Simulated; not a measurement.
# Ca on the Au(100) surface

Ca atoms on one face of an Au(100) slab of four planes, one for every nine atoms of the outermost plane. The atoms were relaxed with PBE. Deeper planes are drawn paler.

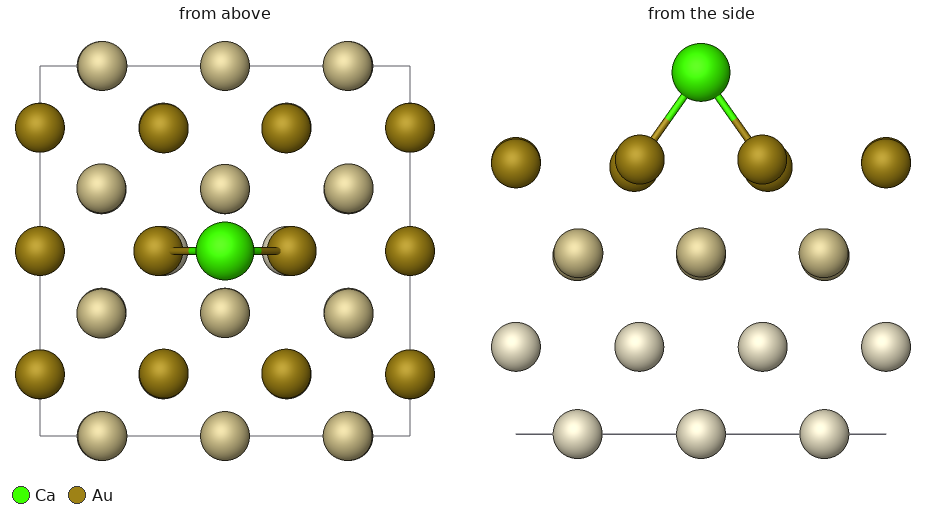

Each Ca sits on a bridge between two atoms, 2.10 Å above the outermost plane of Au, with Ca–Au distances of 2.71 Å. Whether another site would be lower in energy isn't told by this run.

The run (relaxation of atoms, PBE, CaAu36, 37 atoms, k-mesh 4×4×1, cutoff 420 eV) took 38 min on 4 threads of Intel Xeon Platinum 8259CL at 2.50GHz (Skylake/Cascade Lake), shared host.
